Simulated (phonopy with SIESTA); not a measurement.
# How the atoms of Ta₂C vibrate

A single layer of Ta₂C with a hexagonal cell, 2.3 Å from its lowest to its highest nuclei; a = 3.100 Å in the plane. The arrows show how the atoms move in two of the vibrations at the zone centre; half a period later all arrows turn round. Modes computed with LDA in SIESTA and phonopy by finite displacements in a 1 × 1 × 1 supercell (15 × 15 × 1 k-points for the unit cell).

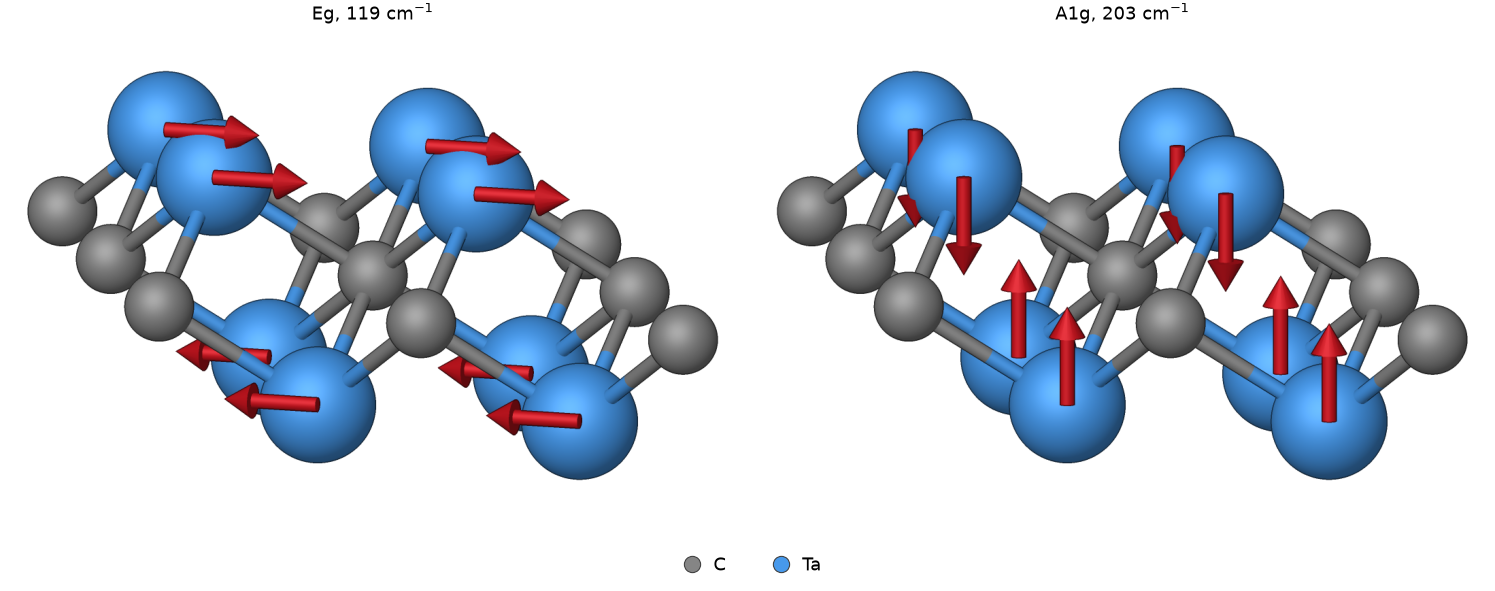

The Eg mode at 119 cm⁻¹ is twofold, so the motion can also point elsewhere; in it only Ta atoms move. The A1g mode at 203 cm⁻¹: only Ta atoms move.

Run time: 1.7 min on 2 threads of Arm Neoverse V2, shared host (SIESTA, forces on displaced supercells, LDA, Ta2C, 3 atoms, k-mesh 15×15×1, basis TZP, supercell 1×1×1).
